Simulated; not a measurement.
CH₆SSn: several calculations on one system

### Relaxation

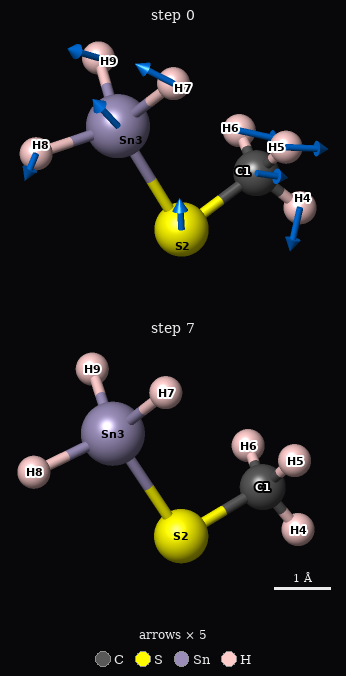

The structure of CH$_{6}$SSn before (top) and after (bottom) a relaxation, at one scale. The blue arrows give the displacements, magnified 5 times.

Style: ball-and-stick. Shown at a tilt.

The run was meant to prepare an end point of a later path (torsion) calculation, from a guessed geometry; whether the relaxed structure still is that end point isn't judged here.

The calculation used an electronic-structure code, RKS PBE/def2-SVP.

Input
```yaml
crystal:
  periodic: [false, false, false]
  atoms:
    - { symbol: C, position_ang: [-0.7119, 0.9633, -0.9519] }
    - { symbol: S, position_ang: [-0.755, -0.8083, -1.0739] }
    - { symbol: Sn, position_ang: [0.6453, -1.0566, 0.8489] }
    - { symbol: H, position_ang: [-1.3079, 1.4294, -1.7891] }
    - { symbol: H, position_ang: [0.2756, 1.3919, -1.0812] }
    - { symbol: H, position_ang: [-1.1909, 1.343, 0.007] }
    - { symbol: H, position_ang: [2.2232, -0.2344, 0.5759] }
    - { symbol: H, position_ang: [1.013, -2.7418, 1.147] }
    - { symbol: H, position_ang: [-0.103, -0.3327, 2.3001] }
basis:
  gaussian: { orbitals: def2-SVP }
hamiltonian:
  xc: pbe
relax:
  f_tol: 0.015
  max_steps: 40
```

Launched with:
```bash
dft run input.yaml --threads 1 --pin off --max-ram 2048MiB --backend cpu --events-out ev --progress --plain --runs-dir out
```

Summarise the run.

Over 6 accepted moves (7 points after the start) the energy falls by 0.205 eV. The largest force component goes from 1.7 to 0.0086 eV/Å. The line search rejected the trial step at point 2 of the run, counted from 0. The atom that moves furthest after the best rigid fit is H6 (0.18 Å). By element the largest moves are H 0.18 Å, Sn 0.16 Å, C 0.14 Å, S 0.12 Å. Among the contacts that change: Sn3–H7 1.800 → 1.733 Å, C1–S2 1.776 → 1.839 Å, Sn3–H9 1.786 → 1.733 Å, S2–Sn3 2.392 → 2.444 Å. Bond angles that change, for instance: C1–S2–Sn3 92.0° → 100.4°, S2–Sn3–H8 111.1° → 105.6°, H4–C1–H5 103.3° → 108.3°. Cost: 19 s on 1 thread of Intel(R) Xeon(R) Processor @ 2.70GHz, on a shared host, peak memory 0.14 GiB.

### Relaxation

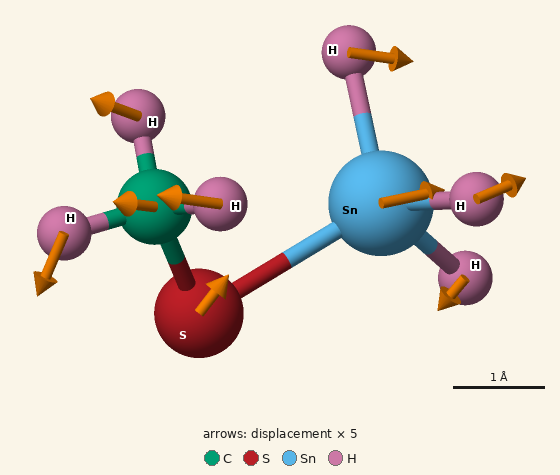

A relaxation of CH6SSn. The starting structure is drawn; orange arrows show the displacements, 5 times their true length. The two geometries are superimposed by the best rigid fit.

Style: ball-and-stick. Shown at a tilt.

The run was meant to prepare an end point of a later path (torsion) calculation, from a guessed geometry; whether the relaxed structure still is that end point isn't judged here.

All numbers below come from RKS PBE/def2-SVP.

Input
```yaml
crystal:
  periodic: [false, false, false]
  atoms:
    - { symbol: C, position_ang: [-0.7119, 0.9633, -0.9519] }
    - { symbol: S, position_ang: [-0.755, -0.8083, -1.0739] }
    - { symbol: Sn, position_ang: [0.6453, -1.0566, 0.8489] }
    - { symbol: H, position_ang: [-1.3079, 1.4294, -1.7891] }
    - { symbol: H, position_ang: [0.2756, 1.3919, -1.0812] }
    - { symbol: H, position_ang: [-1.1909, 1.343, 0.007] }
    - { symbol: H, position_ang: [0.94795, -2.80118, 1.17315] }
    - { symbol: H, position_ang: [-0.13186, -0.41696, 2.28098] }
    - { symbol: H, position_ang: [2.22787, -0.26343, 0.61156] }
basis:
  gaussian: { orbitals: def2-SVP }
hamiltonian:
  xc: pbe
relax:
  f_tol: 0.015
  max_steps: 40
```

Launched with:
```bash
dft run input.yaml --threads 1 --pin off --max-ram 2048MiB --backend cpu --events-out ev --progress --plain --runs-dir out
```

> Describe the change and its energy.

After 5 accepted moves (6 points after the start) the energy has fallen by 20.6 kJ/mol. The largest force component goes from 1.7 to 0.0054 eV/Å. The line search rejected the trial step at point 2 of the run, counted from 0. The largest move after the best rigid fit is that of H6, 0.17 Å. By element the largest moves are H 0.17 Å, Sn 0.16 Å, C 0.13 Å, S 0.11 Å. Near-neighbour distances that change, for instance: Sn3–H7 1.800 → 1.724 Å, C1–S2 1.776 → 1.838 Å, Sn3–H9 1.786 → 1.733 Å, S2–Sn3 2.392 → 2.444 Å. Bond angles that change, for instance: C1–S2–Sn3 92.0° → 100.4°, H4–C1–H5 103.3° → 108.3°, H7–Sn3–H8 106.3° → 111.3°.

### Path

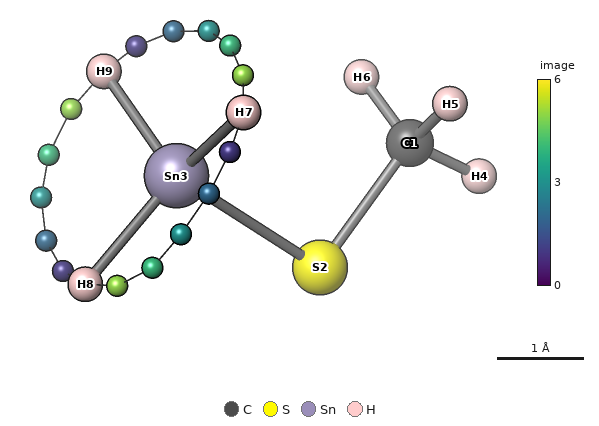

A search for the minimum-energy path of CH$_{6}$SSn by the nudged elastic band. Images are numbered from 0 (start) to 6 (end). The start is drawn whole; smaller spheres mark the moving atoms (H) in the later images, joined by lines and coloured by the number of the image. A ball-and-stick model, seen at a tilt.

All numbers below come from RKS PBE/def2-SVP. Set-up: 5 movable images; climbing image; force threshold 0.05 eV/Å; iteration limit 60; starting path by image-dependent pair potential.

### What moves, how far, and at what cost in energy?

The motion is a rotation about the S2–Sn3 bond by about 120°. No bond forms or breaks between the ends. Among the angles between lasting bonds that change up to the highest image: S2–Sn3–H8 105.6° → 109.5°, S2–Sn3–H9 109.7° → 106.6°. The two ends have the same energy, and the highest point, image 3, lies 3.54 kJ/mol above the start. The band converged in 5 iterations, with a climbing image at the top.

The run took 78 s on 1 thread of Intel(R) Xeon(R) Processor @ 2.70GHz (shared host), peak memory 0.13 GiB.
